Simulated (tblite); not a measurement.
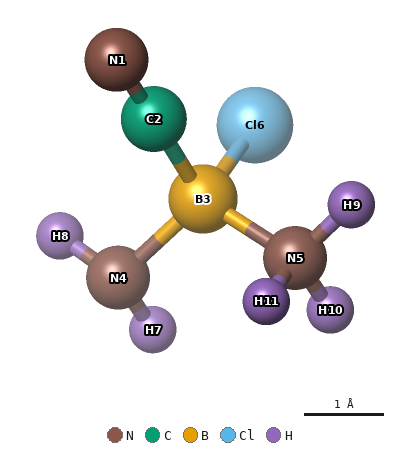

Starting structure of CH5BClN3. Style: ball-and-stick. Shown from a free direction.

Method: GFN2-xTB geometry optimisation, gas phase (tblite 0.8.0).

```xyz
11

N     0.1058    2.6600   -0.9251
C     0.1171    1.6160   -0.4512
B     0.1641    0.1991    0.2087
N     1.3127   -0.6006   -0.4095
N    -1.1809   -0.5215   -0.0508
Cl    0.4044    0.3914    2.0367
H     1.3314   -1.5410    0.0600
H     2.2169   -0.1290   -0.1453
H    -1.9682    0.0386    0.3279
H    -1.1766   -1.4573    0.4104
H    -1.3214   -0.6530   -1.0878
```

### What does the optimiser find from here?

The largest move after the best rigid fit is that of H8, 0.64 Å. By element the largest moves are H 0.64 Å, Cl 0.31 Å, N 0.16 Å, B 0.11 Å, C 0.10 Å. Near-neighbour distances that change, for instance: B3–N5 1.548 → 1.693 Å, B3–N4 1.530 → 1.453 Å, N4–H7 1.051 → 1.007 Å, N5–H11 1.055 → 1.017 Å. Bond angles that change, for instance: B3–N4–H7 107.5° → 118.2°, B3–N4–H8 108.0° → 118.5°, N5–B3–Cl6 109.0° → 98.9°. Over 49 geometry steps the energy falls by 9.01 kcal/mol.

Step by step:

```csv
step,"E − E(0), kcal/mol"
0,0.00
1,-3.99
2,-4.87
3,-4.65
4,-5.46
5,-5.74
6,-6.38
7,-6.77
8,-7.06
9,-7.28
10,-7.57
12,-7.98
14,-8.08
16,-8.20
18,-8.29
20,-8.38
22,-8.52
24,-8.65
26,-8.80
28,-8.87
31,-8.94
33,-8.95
35,-8.97
37,-8.98
39,-8.99
41,-9.00
43,-9.01
45,-9.01
47,-9.01
49,-9.01
```

Final geometry:

```xyz
11

N     0.1652    2.6867   -0.8415
C     0.1944    1.6321   -0.3912
B     0.2621    0.2227    0.2492
N     1.2994   -0.6569   -0.2634
N    -1.2184   -0.5287   -0.0828
Cl    0.1109    0.3507    2.1282
H     1.6265   -1.4029    0.3289
H     2.0739   -0.2480   -0.7577
H    -1.9740    0.0411    0.2901
H    -1.2054   -1.4248    0.3977
H    -1.3292   -0.6694   -1.0836
```

The end point in the same view:

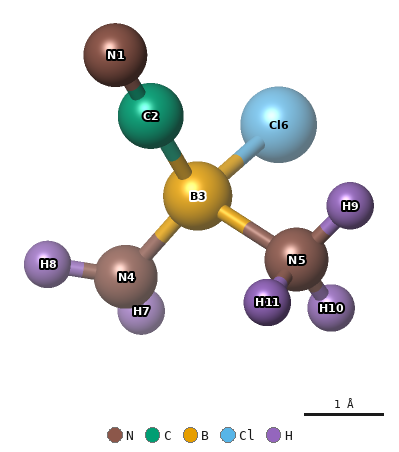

Timing: the GFN2-xTB geometry optimisation behind this (11 atoms in its input) took 0.59 s (wall time) on one thread of Intel Xeon at 2.5 GHz, with a peak memory of 0.18 GiB. The host was shared with other jobs.
